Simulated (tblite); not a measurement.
Energy and gradient calculation of CH₆BrNSi₂

The run: energy and gradient calculation of CH₆BrNSi₂, SMILES C=N[SiH2][SiH2]Br. Method and program: IPEA1-xTB, R-SCC (tblite 0.8.0).

The geometry comes from this level: GFN2-xTB.

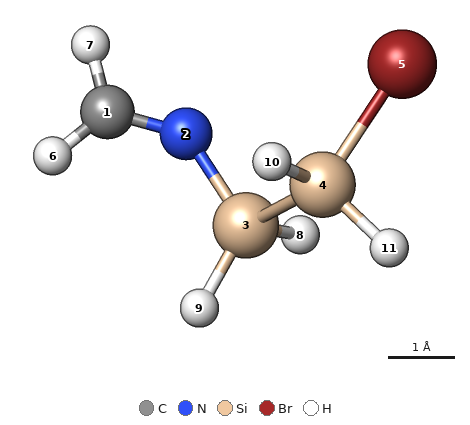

The structure (ball-and-stick view, seen at a tilt; atoms are numbered from 1 in the order of the input). Bond lengths as drawn: Br–Si 2.23 Å, C–H 1.09 Å, C–N 1.25 Å, H–Si 1.46 to 1.47 Å, N–Si 1.71 Å and Si–Si 2.31 Å.

Input file (job.py):
```python
import json
import numpy as np
from ase.io import read
from tblite.ase import TBLite
from ase.units import kJ, mol as mol_
from ase.units import Debye

atoms = read("start.xyz")
start = atoms.get_positions()

atoms.calc = TBLite(
    method="IPEA1-xTB",
    accuracy=10,
    max_iterations=50,
    electronic_temperature=50,
    verbosity=0,
)
print(f"Energy: {atoms.get_potential_energy() / (kJ / mol_):.6f} kJ/mol")
print(f"Dipole: {np.linalg.norm(atoms.get_dipole_moment()) / Debye:.4f} D")
print("Charges:", np.round(atoms.get_charges(), 4))
print("Forces (eV/angstrom):")
for a, F in zip(atoms, atoms.get_forces()):
    print(f"{a.symbol:<2} {F[0]:11.6f} {F[1]:11.6f} {F[2]:11.6f}")
json.dump(dict(energy=atoms.get_potential_energy(), forces=atoms.get_forces().tolist(), dipole=atoms.get_dipole_moment().tolist(), charges=atoms.get_charges().tolist(),
               symbols=atoms.get_chemical_symbols(), start=start.tolist(), final=atoms.positions.tolist()), open("results.json", "w"))
```

File start.xyz:
```
11

C     -0.068330     1.672270     1.626330
N     -0.535460     0.747180     0.931650
Si    -0.132950    -0.869150     0.544820
Si     0.314090    -0.767970    -1.715020
Br    -1.385180     0.066320    -2.891050
H      0.830210     1.593300     2.245190
H     -0.570810     2.636330     1.635090
H     -1.367830    -1.577020     0.872620
H      1.000340    -1.505870     1.235900
H      1.423400     0.082780    -2.146990
H      0.492510    -2.078180    -2.338540
```

Machine: 1 thread of Intel Xeon (Sapphire Rapids), 64 GiB of memory available, shared host.

Command:
```bash
python job.py
```

Output:
```
Energy: -45624.452933 kJ/mol
Dipole: 4.0065 D
Charges: [ 0.0974 -0.2294  0.136   0.1217 -0.0422  0.0633  0.0557 -0.0459 -0.0542
 -0.0519 -0.0504]
Forces (eV/angstrom):
C    -0.019019    1.663328    0.605998
N     0.463210   -1.750738   -0.144786
Si   -0.162692   -0.776710   -0.588751
Si   -0.062281   -0.043767   -0.709753
Br    0.102518   -0.041013    0.232399
H    -0.232851    0.093483   -0.100332
H     0.214046    0.213161    0.213847
H     0.602777    0.267566   -0.030895
H    -0.724397    0.379528   -0.065397
H    -0.349758   -0.507560    0.329638
H     0.168447    0.502722    0.258033
```

Results in brief:

| quantity | value |
| --- | --- |
| outcome | converged |
| total energy | −17.377436 hartree |
| largest force | 1.817 eV/Å |
| dipole moment | 4.01 D |
| wall time | 0.54 s |
| peak memory | 0.12 GiB |

Settings noted for this run: accuracy; etemp; max_iter. These settings are looser than, or depart from, a standard set-up, so the numbers are not reference values for this system.
